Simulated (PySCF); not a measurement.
# Spin–spin coupling calculation of C$_{6}$H$_{9}$N$_{3}$

C$_{6}$H$_{9}$N$_{3}$, SMILES C=Nc1cc(CC)n[nH]1, computed with BP86/6-31++G** indirect spin-spin coupling, non-relativistic, IEF-PCM benzene (PySCF 2.14.0).

The geometry comes from this level: GFN2-xTB. It belongs to a series of runs on one base structure; here: solvent benzene; BP86/6-31++G**; guess atom; aux def2-universal-jkfit. Figures and captions count atoms from 1; the log counts them from 0 in places.

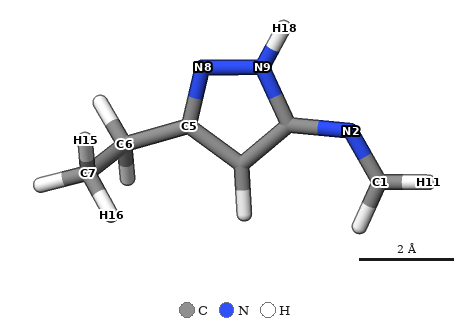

The structure (stick view, seen at a tilt; atoms are numbered from 1 in the order of the input). Bond lengths as drawn: C–C 1.39 to 1.53 Å, C–H 1.07 to 1.09 Å, C–N 1.26 to 1.37 Å, H–N 1.01 Å and N–N 1.32 Å.

### The input
```
{"job": {"kind": "j", "xc": "BP86", "basis": "6-31++G**", "solvent": "benzene", "scf": {"guess": "atom", "aux": "def2-universal-jkfit"}}, "charge": 0, "multiplicity": 1}
C      3.394755    -1.132082     0.033109
N      2.889330    -0.061782     0.472379
C      1.576257     0.271343     0.278558
C      0.468942    -0.311438    -0.328454
C     -0.571703     0.609629    -0.145861
C     -1.994870     0.481584    -0.569825
C     -2.782768    -0.384866     0.414190
N     -0.139973     1.673969     0.520979
N      1.142189     1.460451     0.770533
H      2.859649    -1.893543    -0.537310
H      4.440135    -1.309941     0.235744
H      0.415460    -1.256538    -0.829221
H     -2.038071     0.035370    -1.565905
H     -2.433940     1.478931    -0.610124
H     -2.738629     0.047997     1.410544
H     -2.368197    -1.389769     0.455864
H     -3.824416    -0.451322     0.109351
H      1.697090     2.138325     1.268513
```

The first line tells a small driver script what to run in PySCF; the rest is the geometry in Å.

Machine: 1 CPU thread, shared host.

Command:
```bash
OMP_NUM_THREADS=1 python <driver script> task.json out
```

### What the program printed
```
final grid: 148576 points
cycle   1  E = -397.4393200105  dE =  2.898e+00  |g| = 1.742e+00  |ddm| = 1.179e+01
cycle   2  E = -395.2158452192  dE =  2.223e+00  |g| = 3.168e+00  |ddm| = 1.776e+02
cycle   3  E = -398.1900171661  dE = -2.974e+00  |g| = 5.968e-01  |ddm| = 1.773e+02
cycle   4  E = -398.2269907567  dE = -3.697e-02  |g| = 5.081e-01  |ddm| = 2.769e+00
cycle   5  E = -398.2916008779  dE = -6.461e-02  |g| = 1.315e-01  |ddm| = 1.419e+00
cycle   6  E = -398.2950397475  dE = -3.439e-03  |g| = 5.721e-02  |ddm| = 4.864e-01
cycle   7  E = -398.2957395859  dE = -6.998e-04  |g| = 2.012e-02  |ddm| = 1.888e-01
cycle   8  E = -398.2958299061  dE = -9.032e-05  |g| = 4.420e-03  |ddm| = 5.761e-02
cycle   9  E = -398.2958341908  dE = -4.285e-06  |g| = 1.721e-03  |ddm| = 1.754e-02
cycle  10  E = -398.2958346987  dE = -5.078e-07  |g| = 9.834e-04  |ddm| = 7.783e-03
cycle  11  E = -398.2958349207  dE = -2.220e-07  |g| = 4.249e-04  |ddm| = 3.936e-03
cycle  12  E = -398.2958349456  dE = -2.496e-08  |g| = 5.763e-05  |ddm| = 1.065e-03
cycle  13  E = -398.2958349794  dE = -3.379e-08  |g| = 6.364e-05  |ddm| = 4.083e-04
cycle  14  E = -398.2958349805  dE = -1.075e-09  |g| = 5.375e-06  |ddm| = 1.653e-04
cycle  15  E = -398.2958349805  dE = -6.594e-12  |g| = 1.406e-06  |ddm| = 3.027e-05
converged SCF energy = -398.2958349805

Indirect spin-spin couplings (Hz)
  i      j    bonds     total        FC       PSO       DSO        SD
  0 C    9 H    1    164.280   163.778    -0.259     0.762         -
  0 C   10 H    1    184.803   184.272    -0.161     0.692         -
  0 C   11 H    4     -0.684    -0.574    -0.213     0.103         -
  0 C   17 H    4     -0.499    -0.503     0.394    -0.390         -
  1 N    9 H    2      4.062     2.719     1.102     0.242         -
  1 N   10 H    2     -8.422    -9.807     1.193     0.192         -
  1 N   11 H    3     -0.226    -0.309     0.016     0.066         -
  1 N   17 H    3      0.333     0.216     0.148    -0.032         -
  2 C    9 H    3      8.599     8.769    -0.284     0.114         -
  2 C   10 H    3     14.634    14.959     0.179    -0.503         -
  2 C   11 H    2      5.234     6.217    -0.773    -0.209         -
  2 C   12 H    4     -0.434    -0.369     0.134    -0.198         -
  2 C   13 H    4      0.230     0.399     0.125    -0.294         -
  2 C   17 H    2      6.157     7.225    -0.534    -0.534         -
  3 C    9 H    4     -0.633    -0.706    -0.227     0.300         -
  3 C   10 H    4     -1.340    -1.262     0.234    -0.312         -
  3 C   11 H    1    170.681   169.351     0.239     1.092         -
  3 C   12 H    3      1.968     2.063    -0.209     0.115         -
  3 C   13 H    3      3.845     3.992     0.236    -0.383         -
  3 C   17 H    3      1.607     1.938     0.424    -0.755         -
  4 C    9 H    5      0.179     0.196     0.087    -0.104         -
  4 C   11 H    2      2.092     3.125    -0.818    -0.216         -
  4 C   12 H    2     -3.984    -3.882    -0.213     0.110         -
  4 C   13 H    2     -5.895    -5.788    -0.208     0.101         -
  4 C   14 H    3      1.959     1.882    -0.141     0.219         -
  4 C   15 H    3      1.847     1.799    -0.155     0.203         -
  4 C   16 H    3      8.932     9.048     0.196    -0.311         -
  4 C   17 H    3      9.224     9.647     0.358    -0.781         -
  5 C   11 H    3      0.661     0.692    -0.025    -0.005         -
  5 C   12 H    1    144.234   142.531     0.788     0.915         -
  5 C   13 H    1    145.747   144.121     0.704     0.921         -
  5 C   14 H    2     -2.927    -2.979     0.177    -0.126         -
  5 C   15 H    2     -2.927    -2.974     0.181    -0.134         -
  5 C   16 H    2     -2.529    -2.569     0.200    -0.160         -
  6 C   11 H    4     -0.415    -0.426     0.008     0.003         -
  6 C   12 H    2     -3.540    -3.578     0.219    -0.181         -
  6 C   13 H    2     -3.398    -3.434     0.212    -0.176         -
  6 C   14 H    1    138.741   137.175     0.898     0.668         -
  6 C   15 H    1    136.868   135.248     0.948     0.672         -
  6 C   16 H    1    133.125   131.486     1.013     0.626         -
  6 C   17 H    5     -0.348    -0.270     0.207    -0.285         -
  7 N    9 H    5      0.281     0.305    -0.133     0.109         -
  7 N   10 H    5      0.398     0.371    -0.104     0.131         -
  7 N   11 H    3     -0.456    -0.646    -0.049     0.239         -
  7 N   12 H    3     -2.818    -2.965     0.001     0.145         -
  7 N   13 H    3     -1.718    -1.820     0.205    -0.103         -
  7 N   17 H    2     -7.739    -8.565     0.591     0.235         -
  8 N   10 H    4      0.312     0.332    -0.144     0.124         -
  8 N   11 H    3     -3.711    -3.760    -0.177     0.226         -
  8 N   12 H    4     -0.370    -0.448    -0.061     0.139         -
  8 N   13 H    4      0.232     0.169    -0.054     0.117         -
  8 N   16 H    5     -0.186    -0.219    -0.083     0.115         -
  8 N   17 H    1   -101.857  -100.243    -1.125    -0.490         -
  9 H   10 H    2     11.625    12.456     2.534    -3.365         -
  9 H   11 H    5      0.840     0.191    -1.438     2.086         -
  9 H   13 H    7     -0.202     0.004     0.460    -0.666         -
  9 H   17 H    5     -0.334     0.149     1.060    -1.542         -
 10 H   12 H    7     -0.168     0.039     0.439    -0.646         -
 10 H   13 H    7     -0.252     0.008     0.564    -0.823         -
 10 H   14 H    8     -0.188    -0.010     0.370    -0.549         -
 10 H   15 H    8     -0.153    -0.017     0.267    -0.403         -
 10 H   16 H    8     -0.180     0.020     0.446    -0.646         -
 11 H   13 H    4     -0.640    -0.152     1.055    -1.543         -
 11 H   14 H    5     -0.178     0.044     0.492    -0.714         -
 11 H   15 H    5      0.453     0.087    -0.817     1.183         -
 11 H   16 H    5     -0.305    -0.098     0.524    -0.731         -
 11 H   17 H    4      0.972     1.847     1.763    -2.637         -
 12 H   13 H    2    -13.001   -12.588     1.749    -2.161         -
 12 H   14 H    3     11.398    12.286     1.897    -2.785         -
 12 H   15 H    3      3.498     3.555     0.321    -0.378         -
 12 H   16 H    3      2.724     2.845     0.364    -0.485         -
 12 H   17 H    5     -0.400     0.136     1.123    -1.658         -
 13 H   14 H    3      3.166     3.233     0.312    -0.380         -
 13 H   15 H    3     11.606    12.493     1.886    -2.773         -
 13 H   16 H    3      3.132     3.238     0.319    -0.425         -
 13 H   17 H    5     -0.375     0.011     0.867    -1.252         -
 14 H   15 H    2    -13.434   -12.906     1.961    -2.489         -
 14 H   16 H    2    -13.605   -13.022     2.074    -2.657         -
 14 H   17 H    6     -0.206     0.017     0.477    -0.700         -
 15 H   16 H    2    -13.509   -12.943     2.083    -2.649         -
 15 H   17 H    6     -0.368    -0.003     0.761    -1.127         -
 16 H   17 H    6     -0.317     0.038     0.820    -1.175         -
```

### Results in brief

| quantity | value |
| --- | --- |
| outcome | converged |
| total energy | −398.295835 hartree |
| HOMO | −5.88 eV |
| LUMO | −2.37 eV |
| dipole moment | 2.34 D |
| wall time | 22 s |
| peak memory | 0.96 GiB |

### Notes

Settings chosen away from the usual ones: solvent benzene; BP86/6-31++G**; guess atom; aux def2-universal-jkfit.

Hardware used: one thread of Intel Xeon 6975P-C. The machine was shared with other jobs.
